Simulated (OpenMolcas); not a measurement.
## Run report: BF$_{3}$, single-point calculation (part 1 of 2)

- system: BF$_{3}$, multiplicity 3
- method: CASPT2/cc-pVDZ (OpenMolcas 26.06)

The geometry is that of the parent species in another charge or spin state. The geometry comes from this level: GFN2-xTB.

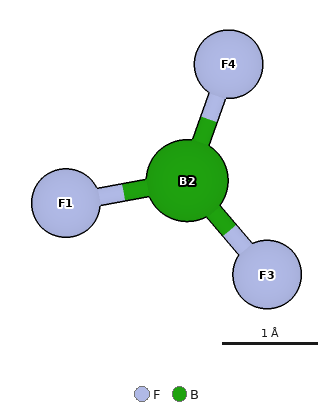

**Figure 1.** The structure as given in the input (ball-and-stick view, seen on its broad side; atoms are numbered from 1 in the order of the input). Bond lengths as drawn: B–F 1.30 Å.

### Input file
```
* BF3 CASPT2

&GATEWAY
 COORD
 4
 angstrom
 F        0.539490       0.208970       1.164320
 B       -0.000530       0.000030       0.000310
 F       -0.262760      -1.213240      -0.386460
 F       -0.276200       1.004240      -0.778170
 BASIS = cc-pVDZ
 GROUP = NoSym

&SEWARD

&RASSCF
 FILEORB = $CurrDir/step2.RasOrb
 SPIN = 3
 NACTEL = 10 0 0
 INACTIVE = 11
 RAS2 = 10
 ORBLISTING = Nothing
 ORBAPPEAR = Compact

&CASPT2
 IMAGINARY = 0.2
```

Launch command:
```bash
export MOLCAS_MEM=1860
pymolcas step4.input > step4.log
```

### What the program printed
```
--- Start Module: gateway ---

                                              &GATEWAY

                       available to each process: 1.9 GB of memory, 1 thread

++    Symmetry information:
      ---------------------

                    Character Table for C1

                             E
                    a        1  x, y, xy, Rz, z, xz, Ry, yz, Rx, I
--

++    Basis set information:
      ----------------------

      Basis set label: F.CC-PVDZ.........

      Electronic valence basis set:
      ------------------
      Associated Effective Charge   9.000000 au
      Associated Actual Charge      9.000000 au
      Nuclear Model: Point charge

      Shell  nPrim  nBasis  Cartesian Spherical Contaminant
         s       9       3        X
         p       4       2        X
         d       1       1                 X

      Basis set label: B.CC-PVDZ.........

      Electronic valence basis set:
      ------------------
      Associated Effective Charge   5.000000 au
      Associated Actual Charge      5.000000 au
      Nuclear Model: Point charge

      Shell  nPrim  nBasis  Cartesian Spherical Contaminant
         s       9       3        X
         p       4       2        X
         d       1       1                 X

      Basis set label: F.CC-PVDZ.........

      Electronic valence basis set:
      ------------------
      Associated Effective Charge   9.000000 au
      Associated Actual Charge      9.000000 au
      Nuclear Model: Point charge

      Shell  nPrim  nBasis  Cartesian Spherical Contaminant
         s       9       3        X
         p       4       2        X
         d       1       1                 X
--

++    Molecular structure info:
      -------------------------

                    ************************************************
                    **** Cartesian Coordinates / bohr, angstrom ****
                    ************************************************

     Center  Label                x              y              z                     x              y              z
        1      F1               1.019488       0.394896       2.200246              0.539490       0.208970       1.164320
        2      B2              -0.001002       0.000057       0.000586             -0.000530       0.000030       0.000310
        3      F3              -0.496544      -2.292691      -0.730304             -0.262760      -1.213240      -0.386460
        4      F4              -0.521942       1.897739      -1.470528             -0.276200       1.004240      -0.778170

                    ***************************************
                    *    InterNuclear Distances / bohr    *
                    ***************************************

               1 F1            2 B2            3 F3            4 F4
    1 F1       0.000000
    2 B2       2.456787        0.000000
    3 F3       4.255538        2.456920        0.000000
    4 F4       4.255482        2.456980        4.255382        0.000000

                    *******************************************
                    *    InterNuclear Distances / angstrom    *
                    *******************************************

               1 F1            2 B2            3 F3            4 F4
    1 F1       0.000000
    2 B2       1.300076        0.000000
    3 F3       2.251934        1.300146        0.000000
    4 F4       2.251904        1.300178        2.251851        0.000000

                    **************************************
                    *    Valence Bond Angles / degree    *
                    **************************************
                          Atom centers                 Phi
                      1 F1       2 B2       3 F3       120.01
                      1 F1       2 B2       4 F4       120.00
                      3 F3       2 B2       4 F4       119.99
--

            Nuclear Potential Energy            112.05039715 au

--- Stop Module: gateway /rc=_RC_ALL_IS_WELL_ ---

--- Start Module: seward ---

                                              &SEWARD

                       available to each process: 1.9 GB of memory, 1 thread

               SEWARD will generate:
                  Multipole Moment integrals up to order  2
                  Kinetic Energy integrals
                  Nuclear Attraction integrals (point charge)
                  One-Electron Hamiltonian integrals
                  Velocity integrals
                  Orbital angular momentum around (  0.0001  -0.0000  -0.0001 )
                  Velocity quadrupole around (  0.0001  -0.0000  -0.0001 )
                  Two-Electron Repulsion integrals

                   Integrals are discarded if absolute value <: 1.00E-14
                   Integral cutoff threshold is set to       <: 1.00E-16

            Nuclear Potential Energy            112.05039715 au

      Basis set specifications :
      Symmetry species         a
      Basis functions           56

--- Stop Module: seward /rc=_RC_ALL_IS_WELL_ ---

--- Start Module: rasscf ---

                                              &RASSCF

                       available to each process: 1.9 GB of memory, 1 thread

      Header of the ONEINT file:
      --------------------------

      OrdInt status: non-squared

      Cartesian coordinates in angstrom:
      -----------------------------------------------------
      No.  Label        X            Y            Z
      -----------------------------------------------------
       1   F1         0.53949000   0.20897000   1.16432000
       2   B2        -0.00053000   0.00003000   0.00031000
       3   F3        -0.26276000  -1.21324000  -0.38646000
       4   F4        -0.27620000   1.00424000  -0.77817000
      -----------------------------------------------------
      Nuclear repulsion energy =  112.05039715

++    Wave function specifications:
      -----------------------------

      Number of closed shell electrons          22
      Number of electrons in active shells      10
      Max number of holes in RAS1 space          0
      Max nr of electrons in RAS3 space          0
      Number of inactive orbitals               11
      Number of active orbitals                 10
      Number of secondary orbitals              35
      Spin quantum number                      1.0
      State symmetry                             1
--

++    Orbital specifications:
      -----------------------

      Symmetry species                           1
                                                 a
      Frozen orbitals                            0
      Inactive orbitals                         11
      Active orbitals                           10
      RAS1 orbitals                              0
      RAS2 orbitals                             10
      RAS3 orbitals                              0
      Secondary orbitals                        35
      Deleted orbitals                           0
      Number of basis functions                 56
--

++    CI expansion specifications:
      ----------------------------

      Number of CSFs                         29700
      Number of determinants                 44100
      Number of root(s) required                 1
      Root chosen for geometry opt.              1
      CI root used                               1

      highest root included in the CI            1
      max. size of the explicit Hamiltonian    200
--

++    Optimization specifications:
      ----------------------------

      RASSCF algorithm: Conventional
      Maximum number of macro iterations       200
      Maximum number of SX iterations          100
      Threshold for RASSCF energy            1.000E-08
      Threshold for max MO rotation          1.000E-01
      Threshold for max BLB element          1.000E-04
      Level shift parameter                  5.000E-01
      Make Quasi-Newton update
--

      The MO-coefficients are taken from the file:
      step2.RasOrb
      Title: RASSCF average (pseudo-natural) orbitals

      Total molecular charge    0.00

      ************************************************************************************************************************
      *                                            Wave function control section                                             *
      ************************************************************************************************************************

                                         RASSCF iterations: Energy and convergence statistics
                                         ----------------------------------------------------

          iter iter root      energy       change     param      element    value   shift minimum  type update hh:mm:ss
 Nr of preliminary CI iterations:   6
        1   1  101    1  -322.45974995    0.00E+00  -3.24E-01*  17  30 1 -3.67E-01*  0.78   0.00    SX    NO    0:00:00
        2   7  101    1  -322.83156181   -3.72E-01* -9.90E-02   17  27 1  1.03E-01*  0.42   0.00    SX    NO    0:00:00
        3   3   19    1  -322.86589900   -3.43E-02*  5.20E-02   17  27 1  3.78E-02*  0.41   0.00    SX    NO    0:00:00
        4   4   19    1  -322.87117909   -5.28E-03*  2.69E-02   17  27 1  1.23E-02*  0.41   0.00    SX    NO    0:00:00
        5   4   16    1  -322.87242765   -1.25E-03*  3.28E-02   11  22 1  6.51E-03*  0.41   1.60    QN   YES    0:00:00
        6   5   15    1  -322.87299950   -5.72E-04* -1.04E-02   17  27 1 -2.14E-03*  0.41   1.12    QN   YES    0:00:00
        7   3   15    1  -322.87306917   -6.97E-05* -9.92E-03   17  27 1 -2.11E-03*  0.41   2.01    LS   YES    0:00:00
        8   5   14    1  -322.87309240   -2.32E-05*  3.05E-03   17  27 1 -2.09E-03*  0.41   1.04    QN   YES    0:00:00
        9   4   14    1  -322.87311431   -2.19E-05*  2.54E-03   17  27 1 -9.14E-04*  0.41   1.85    LS   YES    0:00:00
       10   4   13    1  -322.87312034   -6.03E-06* -1.31E-03   10  36 1 -1.20E-03*  0.41   1.04    QN   YES    0:00:00
       11   4   13    1  -322.87312494   -4.60E-06*  1.85E-03   17  24 1 -3.57E-04*  0.41   1.46    QN   YES    0:00:00
       12   4   12    1  -322.87312745   -2.51E-06*  1.73E-03   10  36 1  3.38E-04*  0.41   1.51    QN   YES    0:00:00
       13   4   12    1  -322.87312856   -1.11E-06* -2.16E-03   10  36 1  1.91E-04*  0.41   1.65    QN   YES    0:00:00
       14   5   12    1  -322.87312942   -8.65E-07* -3.16E-03   13  23 1 -1.39E-04*  0.41   1.88    QN   YES    0:00:00
       15   5   12    1  -322.87313036   -9.42E-07* -2.97E-03   10  36 1 -1.76E-04*  0.41   1.68    QN   YES    0:00:00
       16   5   12    1  -322.87313106   -6.93E-07*  1.59E-03   10  36 1 -2.08E-04*  0.41   1.54    QN   YES    0:00:00
       17   4   11    1  -322.87313137   -3.13E-07* -2.48E-04   10  36 1 -1.08E-04*  0.41   1.35    QN   YES    0:00:00
       18   3   10    1  -322.87313144   -7.26E-08* -1.40E-04   17  24 1  2.24E-05   0.41   1.31    QN   YES    0:00:00
       19   1    9    1  -322.87313146   -1.65E-08*  1.36E-04   10  36 1  1.49E-05   0.41   1.42    QN   YES    0:00:00
       20   2    8    1  -322.87313147   -7.57E-09  -1.46E-04   10  36 1  1.73E-05   0.41   1.44    QN   YES    0:00:00
      Convergence after 20 iterations
       21   2    8    1  -322.87313147   -4.52E-09  -1.46E-04   10  36 1  8.30E-06   0.41   1.44    QN   YES    0:00:00
```

The OpenMolcas run behind this (4 atoms in its input) took 19 s on one thread of Arm Neoverse V1. The host was shared with other jobs, which can slow a run.
